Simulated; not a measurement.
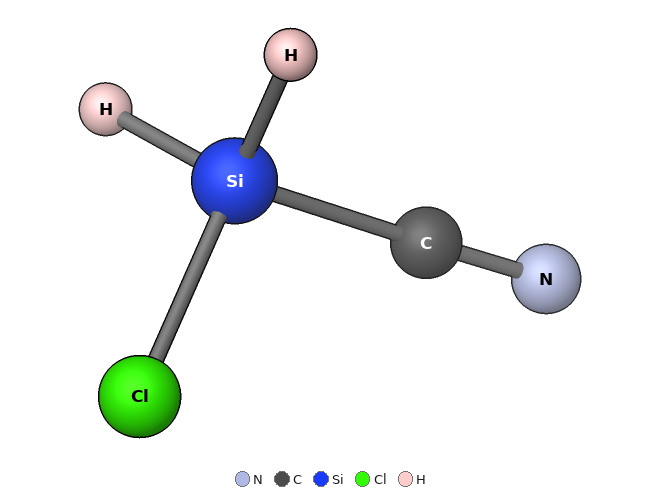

A ball-and-stick model of a molecule. Every bond is drawn as one stick, whatever its order.

Computed geometry: PBE0-D4/def2-TZVP optimisation.

**Count the atoms of each element.**

CH₂ClNSi, 6 atoms: 1 carbon, 2 hydrogen, 1 chlorine, 1 nitrogen and 1 silicon.

**What is its SMILES?**

N#C[SiH2]Cl

**Which point group does it belong to?**

Cs.

The parts below concern this one geometry. Atoms keep their numbers from picture to picture.

### Shape

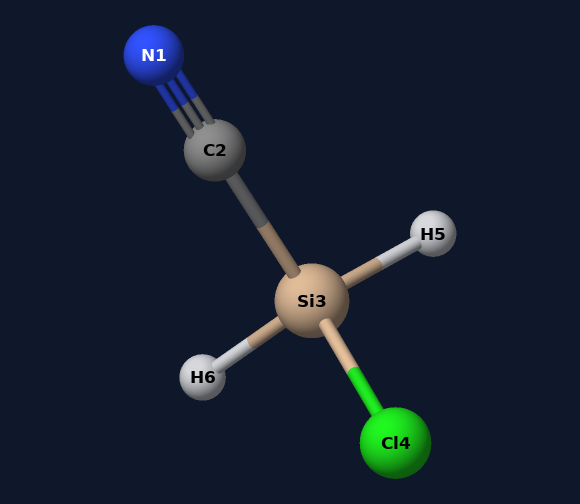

**How are the neighbours of atom 2 arranged?**

C2 has 2 neighbours (N1 at 1.15, Si3 at 1.84 Å); the arrangement is linear.

**Describe the coordination of atom 3.**

Si3 has 4 neighbours (C2 at 1.84, Cl4 at 2.03, H5 at 1.47, H6 at 1.47 Å); the arrangement is tetrahedral.

### Vibrations

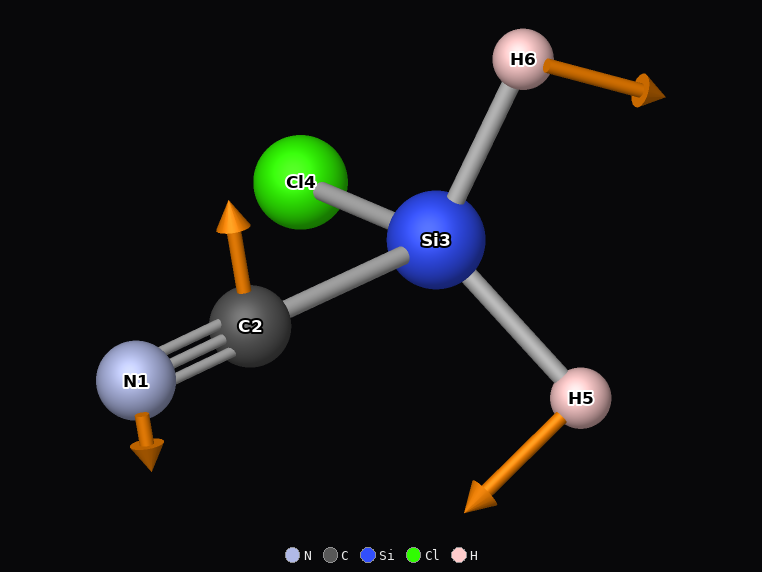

The arrows show one normal mode. Harmonic vibrations computed with RKS PBE0-D4/def2-TZVP at a stationary point of the same level.

**Estimate its harmonic wavenumber.**

250 cm⁻¹; it is mode 2 of 12 counted from the lowest.

### Electronic properties

Method: RKS B97M-V/def2-TZVPP.

**What is the HOMO energy (Kohn–Sham orbital)?**

−8.71 eV.

**What is the LUMO energy (Kohn–Sham orbital)?**

−2.07 eV.

### Dipole moment

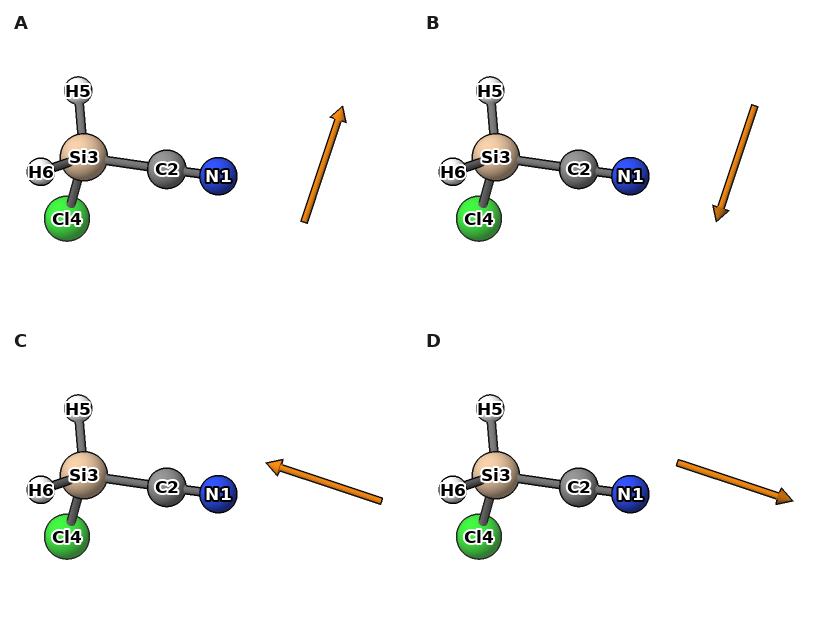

The same molecule four times, each with an arrow. Method: RKS r2SCAN-D4/def2-TZVPP.

**Which arrow points along the dipole moment, from the negative to the positive end?**

C. The dipole moment is 3.04 D; it points from the side of N1 to the side of H5, H6 (the outermost atoms at the two ends).

Wall times with 6 atoms in the input: r2SCAN-D4/def2-TZVPP single point, 3.1 s; B97M-V/def2-TZVPP single point, 4.6 s; PBE0-D4/def2-TZVP relaxation, 15 s; PBE0-D4/def2-TZVP vibrational analysis, 52 s. They ran on 2 threads (processor not recorded). This isn't a like-for-like benchmark. The program was a development build.
